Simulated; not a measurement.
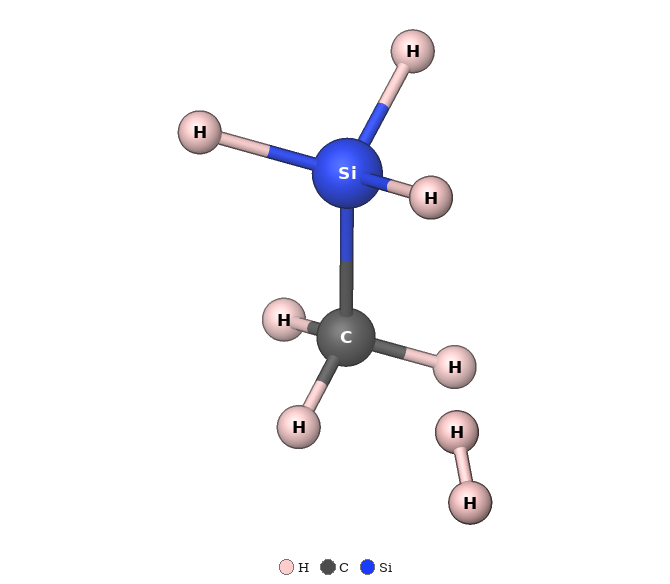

The computed structure is the end point of a PBE-D4/def2-SVP optimisation. No frequency run is at hand to confirm it as a minimum. Properties computed with RKS PBE-D4/def2-SVP.

Computed properties:

The species is CH8Si (`C[SiH3].[H][H]`).
- dipole moment: 0.83 D
- dispersion correction: −11.4 kJ/mol

Time and hardware: the run behind this (10 atoms in its input) took 8.5 s on 2 threads (processor not recorded). The program was a development build.
